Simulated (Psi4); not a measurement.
# GaSiH4F (SMILES [F][GaH][SiH3]) at M06-L/def2-SVP

Aim: the vertical ionisation energy of GaSiH4F at M06-L/def2-SVP, from 2 runs. Input form: a Python script.

The results are computed with Psi4 1.11.

**1. The structure to begin with**

The species is GaSiH4F (7 atoms), meant as a singlet with charge 0. SMILES: `[F][GaH][SiH3]`. The coordinates come from a PBE0-D4/def2-TZVP relaxation.

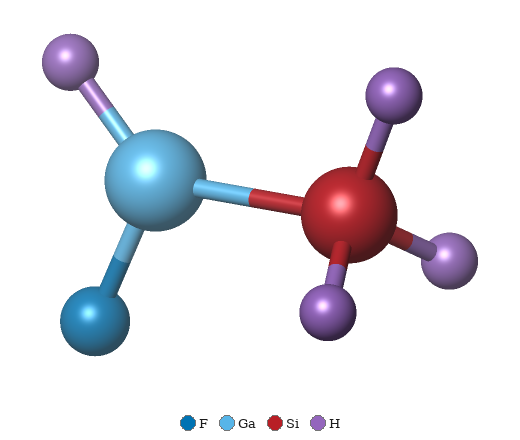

Viewed from a chosen angle; fluorine blue, gallium blue, silicon red, hydrogen purple.

**2. The energy at M06-L/def2-SVP**

Input file run.py:

```python
import psi4

psi4.set_memory(1600000000)
psi4.set_num_threads(1)
psi4.set_output_file('fgah4si.out', False)

m = psi4.geometry("""
0 1
F      0.231600    -2.152100     1.342200
Ga     0.019100    -0.400000     1.279300
Si    -0.029700     0.450800    -0.970800
H     -0.096900     0.235400     2.704700
H     -1.196100    -0.125700    -1.691600
H     -0.144400     1.933400    -0.983000
H      1.216400     0.058100    -1.680800
symmetry c1
no_reorient
no_com
""")

psi4.set_options({
    'basis': 'def2-SVP',
    'puream': True,
    'e_convergence': 1e-09,
    'd_convergence': 1e-08,
    'scf_type': 'pk',
    'dft_radial_points': 99,
    'dft_spherical_points': 590,
})

energy_value, wavefunction = psi4.energy('m06-l', molecule=m, return_wfn=True)
psi4.oeprop(wavefunction, 'MAYER_INDICES', 'MULLIKEN_CHARGES', 'DIPOLE')
print('E =', round(energy_value, 9))
```

On the command line:

```
python run.py
```

fgah4si.out:

```text
[...]
  Running in c1 symmetry.
[...]
  Nuclear repulsion =  246.997178545031232
[...]
  Multiplicity = 1
[...]
  Nalpha       = 29
  Nbeta        = 29
[...]
    Number of basis functions: 84
[...]
   @RKS iter   1: -2314.36638982885370   -1.79541e+00   3.03047e-02 ADIIS/DIIS
[...]
   @RKS iter  13: -2316.14095284897894   -1.72804e-11   9.11055e-09 DIIS
[...]
    Orbital Energies [Eh]
    ---------------------
    Doubly Occupied:
       1A   -371.896226     2A    -65.812484     3A    -45.810034
       4A    -40.481115     5A    -40.476560     6A    -40.476106
       7A    -24.441292     8A     -5.509094     9A     -5.254693
      10A     -3.755205    11A     -3.744244    12A     -3.741495
      13A     -3.564999    14A     -3.564734    15A     -3.564714
      16A     -1.073061    17A     -0.774473    18A     -0.772736
      19A     -0.770197    20A     -0.764840    21A     -0.761580
      22A     -0.517985    23A     -0.420497    24A     -0.342980
      25A     -0.337427    26A     -0.329066    27A     -0.326592
      28A     -0.322990    29A     -0.259146
[...]
  @RKS Final Energy: -2316.14095284897894
   => Energetics <=
    Nuclear Repulsion Energy =            246.9971785450312325
    One-Electron Energy =               -3719.8086468801097908
    Two-Electron Energy =                1264.6071405200445952
    DFT Exchange-Correlation Energy =    -107.9366250339450772
    Empirical Dispersion Energy =           0.0000000000000000
    VV10 Nonlocal Energy =                  0.0000000000000000
    Total Energy =                      -2316.1409528489789409
[...]
 Multipole Moments:
 ------------------------------------------------------------------------------------
     Multipole            Electronic (a.u.)      Nuclear  (a.u.)        Total (a.u.)
 ------------------------------------------------------------------------------------
 L = 1.  Multiply by 2.5417464519 to convert [e a0] to [Debye]
 Dipole X            :         -3.9487287            3.8544744           -0.0942543
 Dipole Y            :         44.9412206          -44.1373882            0.8038324
 Dipole Z            :        -69.0734235           68.9678226           -0.1056009
 Magnitude           :                                                    0.8161997
[...]
  Mulliken Charges: (a.u.)
   Center  Symbol    Alpha    Beta     Spin     Total
       1     F     4.71863  4.71863  0.00000 -0.43726
       2    GA    15.12142 15.12142  0.00000  0.75717
       3    SI     6.99386  6.99386  0.00000  0.01228
       4     H     0.59254  0.59254  0.00000 -0.18509
       5     H     0.52304  0.52304  0.00000 -0.04607
       6     H     0.52800  0.52800  0.00000 -0.05600
       7     H     0.52251  0.52251  0.00000 -0.04503
   Total alpha = 29.00000, Total beta = 29.00000, Total charge = -0.00000
  Mayer Bond Indices:
[...]
```

On the terminal:

```text
E = -2316.140952849
```

It took 19 s on 1 thread of Intel Xeon 6975P-C (Granite Rapids), shared host; peak memory 0.9 GiB.

**3. The doublet cation: energy and gradient at UM06-L/def2-SVP**

Input file calc.py:

```python
import psi4

psi4.set_memory(1600000000)
psi4.set_num_threads(1)
psi4.core.set_output_file('output.dat', False)

m = psi4.geometry("""
1 2
F
Ga 1 1.76606
Si 2 2.406074 1 112.74047
H 2 1.564914 1 112.29019 3 179.86453
H 3 1.487412 2 109.39254 4 -117.29049
H 3 1.48708 5 108.78138 2 -121.6556
H 3 1.48697 6 108.90609 5 118.52527
symmetry c1
""")

options = {'reference': 'uks', 'puream': True, 'e_convergence': 1e-09, 'd_convergence': 1e-08, 'scf_type': 'pk', 'dft_radial_points': 99, 'dft_spherical_points': 590, 'maxiter': 100}
psi4.set_options(options)

E, wfn = psi4.gradient("m06-l/def2-SVP", molecule=m, return_wfn=True)
psi4.oeprop(wfn, "MULLIKEN_CHARGES", "MAYER_INDICES", "WIBERG_LOWDIN_INDICES")
print('gradient / Eh bohr^-1')
print(E.np.round(6))
print(f'energy = {wfn.energy():.10f} Eh')
```

On the command line:

```
python calc.py
```

output.dat, cut to the lines that bear on the results:

```text
[...]
  Running in c1 symmetry.
[...]
  Nuclear repulsion =  246.997160767148955
[...]
  Multiplicity = 2
[...]
  Nalpha       = 29
  Nbeta        = 28
[...]
    Number of basis functions: 84
[...]
   @UKS iter   1: -2314.06261676490885   -1.49164e+00   3.02306e-02 DIIS/ADIIS
[...]
   @UKS iter  16: -2315.77311333780244   -9.09495e-13   3.46569e-09 DIIS
[...]
   @S^2 Observed:                7.559201695E-01
[...]
  @UKS Final Energy: -2315.77311333780244
   => Energetics <=
    Nuclear Repulsion Energy =            246.9971607671489551
    One-Electron Energy =               -3705.3527130585835039
    Two-Electron Energy =                1250.1859035968363969
    DFT Exchange-Correlation Energy =    -107.6034646432044610
    Empirical Dispersion Energy =           0.0000000000000000
    VV10 Nonlocal Energy =                  0.0000000000000000
    Total Energy =                      -2315.7731133378024424
[...]
 Multipole Moments:
 ------------------------------------------------------------------------------------
     Multipole            Electronic (a.u.)      Nuclear  (a.u.)        Total (a.u.)
 ------------------------------------------------------------------------------------
 L = 1.  Multiply by 2.5417464519 to convert [e a0] to [Debye]
 Dipole X            :         -0.0105655            0.0106608            0.0000953
 Dipole Y            :          7.8235085           -8.3971058           -0.5735973
 Dipole Z            :         -3.6807177            5.2781233            1.5974056
 Magnitude           :                                                    1.6972680
[...]
  -Total Gradient:
     Atom            X                  Y                   Z
    ------   -----------------  -----------------  -----------------
       1        0.000011524923     0.005885595644    -0.011463253002
       2       -0.000079070257    -0.022699782115     0.029668419302
       3       -0.000001505901     0.050747108095    -0.023329173971
       4       -0.000000992968    -0.001559835617    -0.008944878793
       5       -0.003494434534    -0.010495506385     0.006248255162
       6        0.000184482396    -0.011627534932     0.001426499864
       7        0.003345301165    -0.010355126630     0.006581474710
[...]
  Mulliken Charges: (a.u.)
   Center  Symbol    Alpha    Beta     Spin     Total
       1     F     4.73015  4.56593  0.16422 -0.29608
       2    GA    15.15732 14.99867  0.15866  0.84401
[...]
```

On the terminal:

```text
gradient / Eh bohr^-1
[[ 1.2000e-05  5.8860e-03 -1.1463e-02]
 [-7.9000e-05 -2.2700e-02  2.9668e-02]
 [-2.0000e-06  5.0747e-02 -2.3329e-02]
 [-1.0000e-06 -1.5600e-03 -8.9450e-03]
 [-3.4940e-03 -1.0496e-02  6.2480e-03]
 [ 1.8400e-04 -1.1628e-02  1.4260e-03]
 [ 3.3450e-03 -1.0355e-02  6.5810e-03]]
energy = -2315.7731133378 Eh
```

It took 35 s on 1 thread of Intel Xeon 6975P-C (Granite Rapids), shared host; peak memory 0.89 GiB.

**4. Summary of results**

At M06-L/def2-SVP:

| quantity | value |
| --- | --- |
| singlet GaSiH4F: total energy | -2316.14095 Eh |
| singlet GaSiH4F: dipole moment | 2.07 D |
| singlet GaSiH4F: HOMO energy | -7.05 eV |
| singlet GaSiH4F: LUMO energy | -2.31 eV |
| singlet GaSiH4F: HOMO–LUMO gap | 4.75 eV |
| doublet cation: total energy | -2315.77311 Eh |
| doublet cation: HOMO energy (highest over α and β) | -14.16 eV |
| doublet cation: LUMO energy (lowest over α and β) | -12.93 eV |
| doublet cation: ⟨S²⟩ | 0.756 |
| doublet cation: largest force on an atom | 2.872 eV/Å |
| vertical ionisation energy (to the doublet cation) | 10.009 eV |

Removing an electron at fixed nuclei costs 10.01 eV (231 kcal/mol). The negative HOMO energy of the first species, 7.05 eV, lies 2.96 eV below that difference. Mulliken charges (doublet cation) run from -0.30 on F1 to +0.84 on Ga2; they depend strongly on the basis.
